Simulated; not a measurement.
# CdCl2 (model cell, started as fluorite): a soft mode frozen in

Which phase does CdCl2 (model cell, started as fluorite) fall into along its unstable mode, and how much energy does it gain?

Main program and level: unnamed code; DFT LDA, scalar-relativistic, plane waves, PAW.

The structure was built from a prototype and need not be the compound's stable phase.

### 1. Starting point

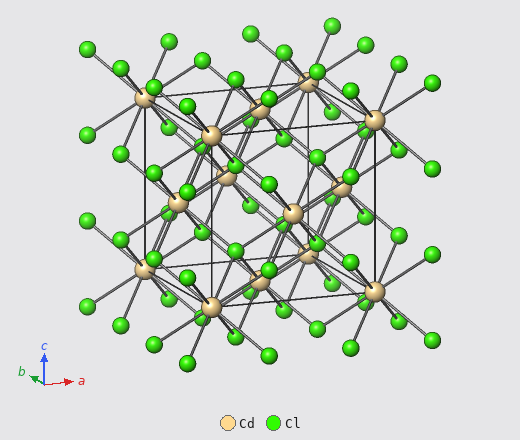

The cell as given, slightly off an axis (cadmium orange, chlorine green). This picture shows the conventional cell, with its axes. Some periodic images of atoms are drawn too.

As a file:

```cif
data_structure
_symmetry_space_group_name_H-M 'P 1'
_symmetry_Int_Tables_number 1
_cell_length_a 4.5033
_cell_length_b 4.5033
_cell_length_c 4.5033
_cell_angle_alpha 60.000
_cell_angle_beta 60.000
_cell_angle_gamma 60.000
_cell_volume 64.58
loop_
_atom_site_label
_atom_site_type_symbol
_atom_site_fract_x
_atom_site_fract_y
_atom_site_fract_z
_atom_site_occupancy
Cd1 Cd 0.00000 0.00000 0.00000 1
Cl2 Cl 0.25000 0.25000 0.25000 1
Cl3 Cl 0.75000 0.75000 0.75000 1
```

### 2. Response at finite wavevector

The cell comes from relaxations at this level that are not shown. Stability and thermal properties need the whole zone. Linear response on a 4×4×4 q mesh gives force constants as far as a supercell of that size would, and the tensors from the zone-centre run are typed in so that the long-range dipole term is interpolated apart.

File input.yaml:

```yaml
crystal:
  lattice:
    - [0.0, 3.184284309, 3.184284309]
    - [3.184284309, 0.0, 3.184284309]
    - [3.184284309, 3.184284309, 0.0]
  atoms:
    - { symbol: Cd, position: [0.0, 0.0, 0.0] }
    - { symbol: Cl, position: [0.25, 0.25, 0.25] }
    - { symbol: Cl, position: [0.75, 0.75, 0.75] }
kpoints:
  mp_grid: { grid: [8, 8, 8] }
hamiltonian:
  xc: lda
scf:
  occupations: { method: fixed }
output:
  eigenvalues: true
phonons:
  method: dfpt
  qmesh: [4, 4, 4]
  temperatures: { t_max: 1000, t_step: 50 }
  qpath:
    path:
      - [[0.0, 0.0, 0.0], [0.5, 0.0, 0.5], [0.625, 0.25, 0.625]]
      - [[0.375, 0.375, 0.75], [0.0, 0.0, 0.0], [0.5, 0.5, 0.5], [0.5, 0.25, 0.75], [0.5, 0.0, 0.5]]
    npoints: 10
  non_analytic_term:
    high_frequency_dielectric_tensor: [[4.591, 0.0, 0.0], [0.0, 4.591, 0.0], [0.0, 0.0, 4.591]]
    born_effective_charges:
      - { species: Cd, tensor: [[2.8007, 0.0, 0.0], [0.0, 2.8007, 0.0], [0.0, 0.0, 2.8007]] }
      - { species: Cl, tensor: [[-1.4004, 0.0, 0.0], [0.0, -1.4004, 0.0], [0.0, 0.0, -1.4004]] }
      - { species: Cl, tensor: [[-1.4004, 0.0, 0.0], [0.0, -1.4004, 0.0], [0.0, 0.0, -1.4004]] }
    source: "zone-centre run at this cell"
```

Command:

```console
$ dft run input.yaml --threads 4 --pin off --max-ram 7168MiB --backend cpu --events-out ev --progress --plain --runs-dir out
```

Numbers of over 12 decimals in the logs are rounded to 6 here.

The log of the run:

```text
Warning: phonons: the dynamical matrix that this run interpolates holds no multipole term above the dipole-dipole one, and a site of this crystal is no centre of inversion, so its interpolated transverse optical and acoustic branches and sound speeds can stay off near Gamma, and the density of states and the thermodynamics with them. What a run solves at a wave vector of phonons.qpoints, Gamma apart, where the deck admits one, is free of this, and under fd what a larger phonons.supercell samples
Engine: dft, x86_64-unknown-linux-gnu
Pseudopotentials: kind: paw
Pseudopotential: Cd, paw, valence charge 20, recommended cutoff 420 eV (normal), Cd.paw
Pseudopotential: Cl, paw, valence charge 7, recommended cutoff 420 eV (normal), Cl.paw
Functional definition: SPW92
  exchange = slater_x
  correlation = pw_c
Crystal: 3 atoms, lattice volume = 64.575 Å³
Basis set: ecut = 420 eV, 1243 PW (Γ), exchange–correlation on 64×64×64 points (8 copies of the dense FFT grid, shifted against one another)
Bands: 21, of which v1, the nominal top of the filled ones, is band 17 counted from 1 (16 counted from 0)
Symmetry: 48 space group operations
k-points: 29 of 512
Non-local potential: Cd, projectors of the file, l = 0: 3, l = 1: 2, l = 2: 2, l = 3: 1
Non-local potential: Cl, projectors of the file, l = 0: 2, l = 1: 2, l = 2: 2
PAW form: soft (Blöchl's): semilocal exchange-correlation on the pseudo side does not see the compensation charge
PAW frozen core: Cd, regenerated for the run's functional, and the local potential with it (the file was generated under x = pbe(κ = 0.804, μ = 0.219515), c = pbe(β = 0.066725))
PAW frozen core: Cl, regenerated for the run's functional, and the local potential with it (the file was generated under x = pbe(κ = 0.804, μ = 0.219515), c = pbe(β = 0.066725))
PAW one-centre angular grid: Cd, 590 points (default); XC on 64 Gauss nodes
PAW one-centre angular grid: Cl, 110 points (default); XC on 64 Gauss nodes
Initial density: superposition of atomic densities (neutral atoms: chi_scale 0, normalization atom), corrected by the library's trained network
Initial wavefunctions: pseudopotential atomic-orbital guess
Functional: x = slater, c = lda
SCF iter   1: F=—  HF=-10208.612535 eV  |F-HF|=—  |Δ(HF+E_count)|=         —  Δρ=8.78e-3  dr2=3.98e-2  ethr=1.77e-3  ⟨swp⟩=4.9  Hψ=2273  notcnv=0  defer=44
preconditioner: auto → none  [insulator: Δε(μ)=1.335 eV  Ē_g=12.311 eV  n_scr=14 (ndim 8)  ℏωp=23.6 eV  f_vac=0.090  ε∞_Penn≈4.7]
SCF iter   2: F=—  HF=-10208.599774 eV  |F-HF|=—  |Δ(HF+E_count)|=   1.28e-2  Δρ=3.02e-3  dr2=2.46e-3  ethr=1.17e-4  ⟨swp⟩=2.0  Hψ=1218  notcnv=0  defer=56
SCF iter   3: F=—  HF=-10208.599043 eV  |F-HF|=—  |Δ(HF+E_count)|=   7.31e-4  Δρ=1.09e-3  dr2=3.37e-4  ethr=7.23e-6  ⟨swp⟩=2.0  Hψ=669  notcnv=0  defer=56
SCF iter   4: F=—  HF=-10208.598946 eV  |F-HF|=—  |Δ(HF+E_count)|=   9.67e-5  Δρ=1.08e-4  dr2=5.77e-6  ethr=9.90e-7  ⟨swp⟩=2.0  Hψ=986  notcnv=0  defer=8
SCF iter   5: F=—  HF=-10208.598943 eV  |F-HF|=—  |Δ(HF+E_count)|=   3.56e-6  Δρ=3.08e-5  dr2=5.54e-7  ethr=1.70e-8  ⟨swp⟩=2.0  Hψ=1073  notcnv=0  defer=1
SCF iter   6: F=—  HF=-10208.598939 eV  |F-HF|=—  |Δ(HF+E_count)|=   3.31e-6  Δρ=7.37e-6  dr2=1.99e-8  ethr=1.63e-9  ⟨swp⟩=2.2  Hψ=818  notcnv=0  defer=1
SCF iter   7: F=—  HF=-10208.598939 eV  |F-HF|=—  |Δ(HF+E_count)|=   1.52e-9  Δρ=1.06e-6  dr2=3.58e-10  ethr=5.85e-11  ⟨swp⟩=2.3  Hψ=900  notcnv=0  defer=1
SCF iter   8: F=-10208.598939 eV  HF=-10208.598939 eV  |F-HF|=1.82e-12  |Δ(HF+E_count)|=  1.27e-11  Δρ=7.60e-8  dr2=3.53e-12  ethr=1.00e-12  ⟨swp⟩=5.7  Hψ=3484  notcnv=0
SCF 1 converged in 8 iterations: F = -10208.598939 eV  dr2 = 3.53e-12
  greatest PAW one-centre occupation: 1.000 electrons in one spin orbital (limit 2), on the Cd atom at site 0 (counted from 0), in its partial waves of l = 0
NSCF: frozen V_eff on 29 k-points
NSCF: frozen V_eff on 59 k-points
DFPT response loops at q = (0, 0, 0) (fractional): preconditioner auto → none (the input reference at scf.mixing.eps_inf says where Resta's filter doesn't serve); β = 0.50; Broyden in place of MSR1
NSCF: frozen V_eff on 576 k-points
DFPT response loops at q = (0, 0, 0.25) (fractional): preconditioner auto → Resta (q_TF=auto, 2.452 Å⁻¹)  ε∞=6.4 (no band partly filled); β = 1.00, the filter's whole step (`scf.mixing.beta` (0.50) is not read by the response loops at its default; to damp them type it under 1.00, their step now; it binds the ground state too); Broyden in place of MSR1
NSCF: frozen V_eff on 300 k-points
DFPT response loops at q = (0, 0, -0.5) (fractional): mixed as the last ones told, above
NSCF: frozen V_eff on 328 k-points
DFPT response loops at q = (0, 0.25, 0.25) (fractional): mixed as the last ones told, above
NSCF: frozen V_eff on 1024 k-points
DFPT response loops at q = (0, 0.25, -0.5) (fractional): mixed as the last ones told, above
NSCF: frozen V_eff on 576 k-points
DFPT response loops at q = (0, 0.25, -0.25) (fractional): mixed as the last ones told, above
NSCF: frozen V_eff on 190 k-points
DFPT response loops at q = (0, -0.5, -0.5) (fractional): mixed as the last ones told, above
NSCF: frozen V_eff on 328 k-points
DFPT response loops at q = (0.25, -0.5, -0.25) (fractional): mixed as the last ones told, above
SCF converged after 8 iterations
Free energy (F): -10208.598939 eV
Harris-Foulkes:  -10208.598939 eV  (|F-HF|=1.82e-12)
Internal energy: -10208.598939 eV  (E = F + TS)
E sigma→0 (E₀):  -10208.598939 eV
Fermi energy:    6.325396 eV
--- Per-component energies (eV) ---
  E_band       = -512.377860
  E_kinetic    = 828.035207
  E_local      = -4250.906659  (includes V_loc(G=0)·N_el)
  E_nonlocal   = 103.761604
  E_hartree    = 1905.401063
  E_xc         = -386.646133
  E_vxc        = -463.346573  (∫ρ·V_xc dr)
  E_paw        = -5199.675321  (= ΣΔE_a)
  E_vpaw       = -540.723870  (= ΣTr[D̂ρ^β])
  E_aug_tail   = 0.000211  (compensation charges beyond the density's cutoff)
  E_ewald      = -3209.716463
  E_core_change = 1.147552  (= ΣΔE_core)
  E_smearing   = -0.000000  (= −TS)
  E_closure    = 0.000000  (closes the sum)
  Σ components = -10208.598939   (vs F -10208.598939, Δ=0.00e0)
--- Band table (eV; the first three rows and the last of 29) ---
  k-point 0: bands = [... 13 lower, 4.2877, 5.2593, 5.2593, 5.2593, 7.7688, 11.7337, 11.7337, 11.7337]
  k-point 1: bands = [... 13 lower, 4.2244, 4.8976, 5.1859, 5.1859, 8.4195, 11.8277, 12.0001, 12.0001]
  k-point 2: bands = [... 13 lower, 4.0697, 4.3654, 5.0205, 5.0205, 9.4408, 12.3665, 12.7325, 12.7325]
  k-point 28: bands = [... 13 lower, 4.0916, 4.0916, 6.0288, 6.3254, 9.8762, 13.3646, 14.4330, 14.4330]
--- Phonons (Γ-DFPT): 2 representative perturbations + reference (Σ response iterations 6) ---
  ASR residual: 1.108e-4 → 0.000e0 eV/Å²; symmetrization residual: 1.363e-5 eV/Å²
  ASR residual per site (eV/Å²): 1.11e-4 2.65e-5 2.65e-5
  Γ frequencies (cm⁻¹): 0.00 0.00 0.00 105.06 105.06 105.06 207.20 207.20 207.20
--- Phonons (arbitrary-q DFPT): 8 irreducible q on the 4×4×4 mesh ---
  q = [0.0000, 0.0000, 0.0000] (star 1, of the zone-centre solve; hermiticity 8.42e-6, symmetrization 2.43e-12): 0.00 0.00 0.00 105.06 105.06 105.06 207.20 207.20 207.20
  q = [0.0000, 0.0000, 0.2500] (star 8, 2 solved perturbations on 288 of 512 k-point pairs; hermiticity 3.62e-6, symmetrization 3.80e-12): 44.88 44.88 68.04 126.49 126.49 186.86 199.39 199.39 210.33
  q = [0.0000, 0.0000, -0.5000] (star 4, 2 solved perturbations on 150 of 512 k-point pairs; hermiticity 5.86e-6, symmetrization 2.98e-8): 52.22 52.22 99.61 162.92 162.92 179.08 179.08 182.09 200.65
  q = [0.0000, 0.2500, 0.2500] (star 6, 4 solved perturbations in 528 linear systems a pass and spin channel, the states on 164 of 512 k-point pairs; hermiticity 3.45e-6, symmetrization 7.80e-13): -50.86 -50.86 73.16 73.16 110.68 121.15 227.09 227.09 230.50
  q = [0.0000, 0.2500, -0.5000] (star 24, 4 solved perturbations in 1600 linear systems a pass and spin channel, the states on 512 of 512 k-point pairs; hermiticity 7.57e-6, symmetrization 5.83e-9): -74.71 37.98 62.22 68.74 79.68 117.35 225.09 226.95 247.69
  q = [0.0000, 0.2500, -0.2500] (star 12, 4 solved perturbations in 904 linear systems a pass and spin channel, the states on 288 of 512 k-point pairs; hermiticity 5.78e-6, symmetrization 3.93e-12): -88.54 52.60 76.29 93.77 143.82 159.38 191.40 207.00 244.23
  q = [0.0000, -0.5000, -0.5000] (star 3, 4 solved perturbations in 308 linear systems a pass and spin channel, the states on 95 of 512 k-point pairs; hermiticity 3.66e-6, symmetrization 5.03e-9): -149.42 -94.64 -94.64 49.70 49.70 131.98 242.07 242.07 265.02
  q = [0.2500, -0.5000, -0.2500] (star 6, 4 solved perturbations in 502 linear systems a pass and spin channel, the states on 164 of 512 k-point pairs; hermiticity 5.35e-6, symmetrization 1.72e-7): -126.93 -119.40 50.41 91.54 91.54 173.64 173.64 253.24 257.05
  sum rule: each row above includes the acoustic sum rule's correction from the zone centre's row sums; it moved no ω² by more than (0.52 cm⁻¹)²
  mesh force constants: q→R imaginary residual 1.08e-17; ASR residual 1.108e-4 → 0.000e0 eV/Å²; symmetrization residual 3.109e-15 eV/Å²
  interpolated dispersion: 63 rows × 9 modes
  density of states and harmonic sums: on the 20×20×20 q-mesh, interpolated from the force constants of a 4×4×4 supercell (with the dipole–dipole term of supplied tensors)
  largest difference from the sums on the solved wave vectors: F 2.18e-2 eV, S 3.11e-5 and C_V 9.59e-6 eV/K
  zero-point energy: 0.068705 eV/cell   skipped modes (ω ≤ 0): 320, of them read as no rigid motion or as one in doubt: 317 (1.232e0 modes/cell left out, lowest -149.42 cm⁻¹)   left out of the sums: 1.37e-1 of the cell's modes: C_V's classical limit lies that fraction below 3 k_B per atom; for a crystal, a wire or a layer, F and S can be off by more, and a phonons.interpolated_qmesh denser along its periods is the remedy for the sampling
```

The job ended after 1.7 min (4 threads of Intel Xeon Platinum 8488C (Sapphire Rapids), shared host; peak memory 1.7 GiB; 6.6 min of CPU time).

In the SCF lines HF is the Harris–Foulkes energy and dr2 the Hartree energy of the density residual, in eV; the loop may stop once dr2 is under the threshold and the program's other checks hold. Hψ counts applications of the Hamiltonian.

Numbers from this step:

| Item | Value |
| --- | --- |
| gap on the k-mesh | 1.443 eV |
| volume per atom | 21.53 Å³ |
| sum-rule residual before enforcement | 1.11e-4 eV/Å² |
| lowest frequency on the path | -149.4 cm⁻¹ |
| point group | m-3m |
| highest frequency on the path or at a solved wavevector | 265.0 cm⁻¹ |
| highest optical mode at the zone centre (no LO-TO term) | 207.2 cm⁻¹ |
| lowest optical zone-centre mode | 105.1 cm⁻¹ |
| lowest mode on the q mesh (acoustic modes at Γ apart) | -149.4 cm⁻¹ |

Frequencies (cm⁻¹) solved at each irreducible wavevector; negative means imaginary. Frequencies by wavevector, by row:

| q in reciprocal lattice units | star | mode 1 | mode 2 | mode 3 | mode 4 | mode 5 | mode 6 | mode 7 | mode 8 | mode 9 |
| --- | --- | --- | --- | --- | --- | --- | --- | --- | --- | --- |
| 0 0 0 | 1 | 0 | 0 | 0 | 105.1 | 105.1 | 105.1 | 207.2 | 207.2 | 207.2 |
| 0 0 0.25 | 8 | 44.9 | 44.9 | 68 | 126.5 | 126.5 | 186.9 | 199.4 | 199.4 | 210.3 |
| 0 0 -0.5 | 4 | 52.2 | 52.2 | 99.6 | 162.9 | 162.9 | 179.1 | 179.1 | 182.1 | 200.7 |
| 0 0.25 0.25 | 6 | -50.9 | -50.9 | 73.2 | 73.2 | 110.7 | 121.2 | 227.1 | 227.1 | 230.5 |
| 0 0.25 -0.5 | 24 | -74.7 | 38 | 62.2 | 68.7 | 79.7 | 117.3 | 225.1 | 226.9 | 247.7 |
| 0 0.25 -0.25 | 12 | -88.5 | 52.6 | 76.3 | 93.8 | 143.8 | 159.4 | 191.4 | 207 | 244.2 |
| 0 -0.5 -0.5 | 3 | -149.4 | -94.6 | -94.6 | 49.7 | 49.7 | 132 | 242.1 | 242.1 | 265 |
| 0.25 -0.5 -0.25 | 6 | -126.9 | -119.4 | 50.4 | 91.5 | 91.5 | 173.6 | 173.6 | 253.2 | 257.1 |

Interpolated from a 4×4×4 q mesh, with the LO-TO term (at Γ the limit along the path; where Γ stands inside the path, tables give the limit on arrival). Phonon branches along the path, in cm⁻¹:

| point | branch 1 | branch 2 | branch 3 | branch 4 | branch 5 | branch 6 | branch 7 | branch 8 | branch 9 |
| --- | --- | --- | --- | --- | --- | --- | --- | --- | --- |
| Γ | 0 | 0 | 0 | 105 | 105 | 202 | 207 | 207 | 207 |
| X | -149 | -95 | -95 | 50 | 50 | 132 | 242 | 242 | 265 |
| U | -134 | 29 | 50 | 61 | 72 | 113 | 229 | 231 | 260 |
| jump to K | -134 | 29 | 50 | 61 | 72 | 113 | 229 | 231 | 260 |
| Γ | 0 | 0 | 0 | 105 | 105 | 202 | 207 | 207 | 207 |
| L | 52 | 52 | 100 | 163 | 163 | 179 | 179 | 182 | 201 |
| W | -127 | -119 | 50 | 92 | 92 | 174 | 174 | 253 | 257 |
| X | -149 | -95 | -95 | 50 | 50 | 132 | 242 | 242 | 265 |

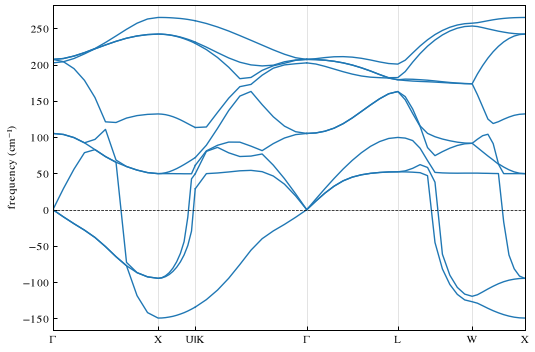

Phonon branches along the path.

Symmetry leaves 8 wavevectors to solve. The lowest mode among them, the acoustic zeros apart, lies at q = (0, -0.5, -0.5) and is imaginary, 149.4i cm⁻¹, so the energy falls along it.

### 3. The mode frozen in, largest atomic shift 0 Å

The mode followed lies at q = (0.25, -0.5, -0.25) with frequency 126.9i cm⁻¹, one of the unstable modes though not the softest. At small amplitude the distorted cell has space group no. 142 by a symmetry search on the positions. The undistorted cell that holds it gives the zero of energy on the same k mesh.

System of this step: CdCl2 (model cell, started as fluorite). The structure is cubic, space group Fm-3m (No. 225). Conventional cell: a = 6.369 Å, b = 6.369 Å, c = 6.369 Å, α = 90.00°, β = 90.00°, γ = 90.00°. Nearest to Cd lie 8 Cl at 2.76 Å. Cl has 4 Cd at 2.76 Å nearest. Farther neighbours and most contacts between anions are not listed.

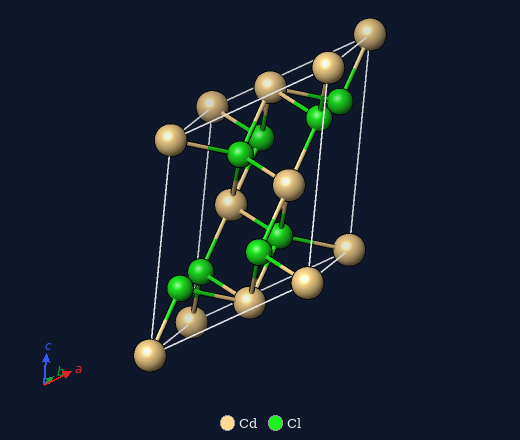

The cell of this step (cadmium orange, chlorine green). Some periodic images of atoms are drawn too.

File input.yaml:

```yaml
crystal:
  lattice:
    - [0.0, 0.0, -6.3685686179]
    - [6.3685686179, 0.0, 0.0]
    - [3.184284309, -6.3685686179, -3.184284309]
  atoms:
    - { symbol: Cd, position: [0.5, 0.5, 0.0] }
    - { symbol: Cd, position: [0.0, 0.0, 0.0] }
    - { symbol: Cd, position: [0.25, 0.75, 0.5] }
    - { symbol: Cd, position: [0.75, 0.25, 0.5] }
    - { symbol: Cl, position: [0.625, 0.625, 0.25] }
    - { symbol: Cl, position: [0.125, 0.125, 0.25] }
    - { symbol: Cl, position: [0.375, 0.875, 0.75] }
    - { symbol: Cl, position: [0.875, 0.375, 0.75] }
    - { symbol: Cl, position: [0.375, 0.375, 0.75] }
    - { symbol: Cl, position: [0.875, 0.875, 0.75] }
    - { symbol: Cl, position: [0.125, 0.625, 0.25] }
    - { symbol: Cl, position: [0.625, 0.125, 0.25] }
kpoints:
  mp_grid: { grid: [4, 4, 4] }
hamiltonian:
  xc: lda
scf:
  occupations: { method: gaussian, width: 0.02 }
output:
  forces: true
  stress: true
  eigenvalues: true
```

The log of the run:

```text
[...]
Crystal: 12 atoms, lattice volume = 258.301 Å³
Basis set: ecut = 420 eV, 5021 PW (Γ)
Bands: 82, of which v1, the nominal top of the filled ones, is band 68 counted from 1 (67 counted from 0)
Symmetry: 64 space group operations
[...]
k-points: 13 of 64
[...]
k-point 0: bands = [... 64 lower, 6.1613, 6.1943, 6.3259, 6.3259, 7.7687, 9.0870, 9.8762, 9.8762, ... 7 higher]
  k-point 1: bands = [... 64 lower, 6.0722, 6.0722, 6.2833, 6.2833, 8.4828, 9.1563, 9.4397, 9.4397, ... 7 higher]
  k-point 2: bands = [... 64 lower, 6.1613, 6.1613, 6.1945, 6.1945, 9.0870, 9.0870, 9.1417, 9.1417, ... 7 higher]
  k-point 12: bands = [... 64 lower, 5.4161, 5.4161, 5.4161, 5.4161, 10.1870, 10.1870, 10.1870, 10.1870, ... 7 higher]
[key lines of the parts left out:]
SCF converged after 7 iterations
Free energy (F): -40834.393660 eV
Fermi energy:    7.047555 eV
P = ⅓ Tr σ = 0.0099 GPa (0.099 kbar)
```

Run time: 3.1 s. Hardware: 4 threads; peak memory 0.84 GiB.

This step gave:

```
pressure                         : 0.009871 GPa
energy from the undistorted cell : 0 meV/atom
```

At this level the gap is 1.44 eV on the k-mesh of the self-consistent run, which can miss the band edges.

### 4. The mode frozen in, largest atomic shift 0.45 Å

The atoms are moved along the unstable eigenvector, the largest shift by 0.45 Å, with the cell fixed.

File input.yaml:

```yaml
crystal:
  lattice:
    - [0.0, 0.0, -6.3685686179]
    - [6.3685686179, 0.0, 0.0]
    - [3.184284309, -6.3685686179, -3.184284309]
  atoms:
    - { symbol: Cd, position: [0.5, 0.5, 0.0] }
    - { symbol: Cd, position: [0.0, 0.0, 0.0] }
    - { symbol: Cd, position: [0.25, 0.75, 0.5] }
    - { symbol: Cd, position: [0.75, 0.25, 0.5] }
    - { symbol: Cl, position: [0.625, 0.6956595197, 0.25] }
    - { symbol: Cl, position: [0.125, 0.0543404803, 0.25] }
    - { symbol: Cl, position: [0.3043404803, 0.875, 0.75] }
    - { symbol: Cl, position: [0.9456595197, 0.375, 0.75] }
    - { symbol: Cl, position: [0.4456595197, 0.375, 0.75] }
    - { symbol: Cl, position: [0.8043404803, 0.875, 0.75] }
    - { symbol: Cl, position: [0.125, 0.5543404803, 0.25] }
    - { symbol: Cl, position: [0.625, 0.1956595197, 0.25] }
kpoints:
  mp_grid: { grid: [4, 4, 4] }
hamiltonian:
  xc: lda
scf:
  occupations: { method: gaussian, width: 0.02 }
output:
  forces: true
  stress: true
  eigenvalues: true
```

The log of the run:

```text
[...]
Crystal: 12 atoms, lattice volume = 258.301 Å³
Basis set: ecut = 420 eV, 5021 PW (Γ)
Bands: 82, of which v1, the nominal top of the filled ones, is band 68 counted from 1 (67 counted from 0)
Symmetry: 16 space group operations
[...]
k-points: 13 of 64
[...]
k-point 0: bands = [... 64 lower, 5.6789, 5.9902, 5.9902, 5.9921, 8.0581, 9.6835, 10.7765, 11.0844, ... 7 higher]
  k-point 1: bands = [... 64 lower, 5.7222, 5.9467, 5.9648, 5.9648, 8.8158, 9.5065, 10.4183, 10.6271, ... 7 higher]
  k-point 2: bands = [... 64 lower, 5.9057, 5.9057, 5.9331, 5.9331, 9.6365, 9.6365, 9.9396, 9.9396, ... 7 higher]
  k-point 12: bands = [... 64 lower, 5.2933, 5.2933, 5.2933, 5.2933, 10.3183, 10.3183, 10.3183, 10.3183, ... 7 higher]
[key lines of the parts left out:]
SCF converged after 7 iterations
Free energy (F): -40835.179938 eV
Fermi energy:    7.034603 eV
P = ⅓ Tr σ = 1.8325 GPa (18.325 kbar)
```

It took 3.2 s on 4 threads; peak memory 0.84 GiB; 12 s of CPU time.

This step gave:

```
pressure                         : 1.832 GPa
gap on the k-mesh                : 2.047 eV
energy from the undistorted cell : -65.52 meV/atom
```

The energy, extrapolated to zero smearing, is -65.52 meV/atom against the undistorted cell.

The run ends at a pressure of 1.83 GPa, with forces up to 0.100 eV/Å.

[end of part 1 of 2]

[Logs are printed without paths, hosts, clocks, repeated set-up lines and the standing remarks that a program may print on its own settings, such as how far it seeks lower states.]

[Hosts, paths, dates, database ids (printed as entryN), source tags and the programs' standing remarks are cut or masked in the printed files.]
